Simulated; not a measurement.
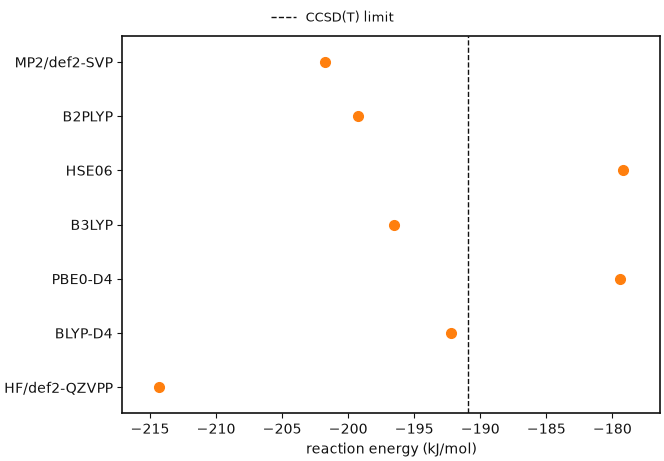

Electronic reaction energy of CH₆AlBO ([CH3][AlH][BH]O) → CH₆AlBO (B[O][AlH][CH3]) (SMILES in brackets) at several levels (functionals in def2-TZVPP unless a basis is named), isolated molecules at PBE0-D4 triple-zeta geometries, minima by their frequencies, no zero-point or thermal terms. The line is frozen-core CCSD(T) at the basis limit (MP2 extrapolated from triple and quadruple zeta, plus CCSD(T) less MP2 in a smaller set). B2PLYP holds a correlation term that converges slowly with the basis, so part of the distance to the limit is basis error. No dispersion term is added to B2PLYP, HSE06 and B3LYP. The distance of MP2/def2-SVP to the limit includes basis error.

Which level comes closest to the line (CCSD(T) limit), and which misses most?

Answer. Closest BLYP-D4 (−192.2 kJ/mol), against −190.9 kJ/mol; farthest HF/def2-QZVPP (−214.3 kJ/mol).

What range do the values span, the line included?

Answer. From −214.3 kJ/mol (HF/def2-QZVPP) to −179.2 kJ/mol (HSE06).

Known limits of this run: one conformer of each flexible molecule.
